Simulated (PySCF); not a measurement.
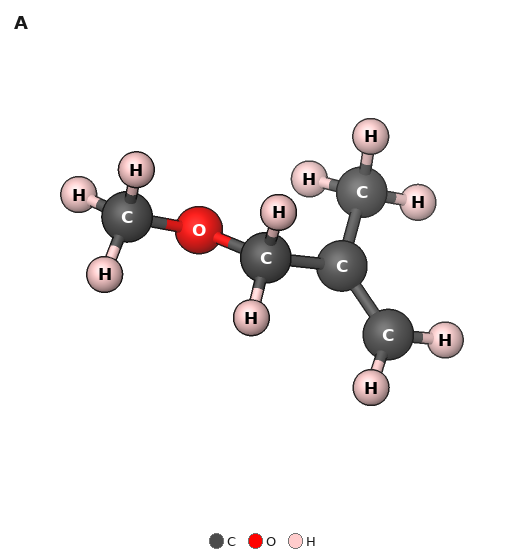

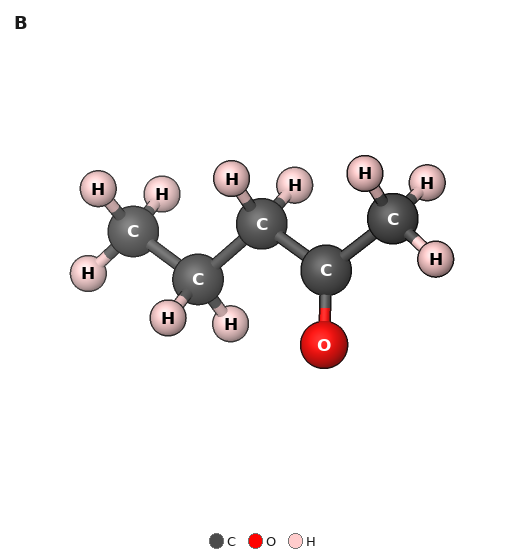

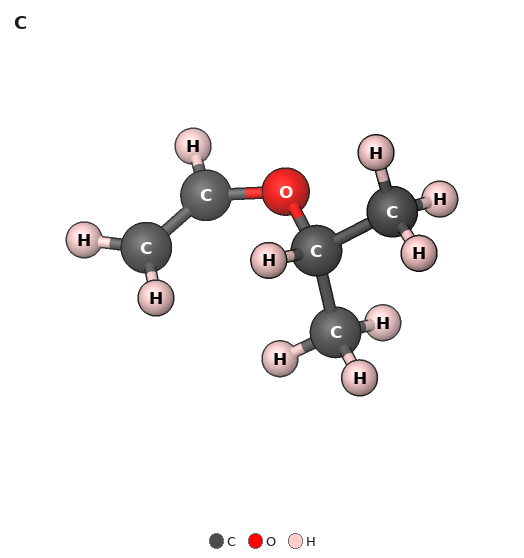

3 stationary structures of one formula. Geometries: PBE0-D3(BJ)/def2-SVP. Electronic energies: PBE0-D3(BJ)/def2-SVP (PySCF 2.14.0), without zero-point energy. No frequency run is at hand to confirm each as a minimum. Each is one conformer, not always the lowest.

> Rank them by energy, lowest first.

B is lowest; C lies 22.1 kcal/mol above it, A lies 30.2 kcal/mol above it. A is `C=C(C)COC`, B is `CCCC(C)=O`, C is `C=COC(C)C`.

Run times: 3 timed runs behind this (PBE0-D3(BJ)/def2-SVP geometry optimisation; inputs of 16 atoms) took 49 to 63 s of wall time each, on one thread (processor not recorded).
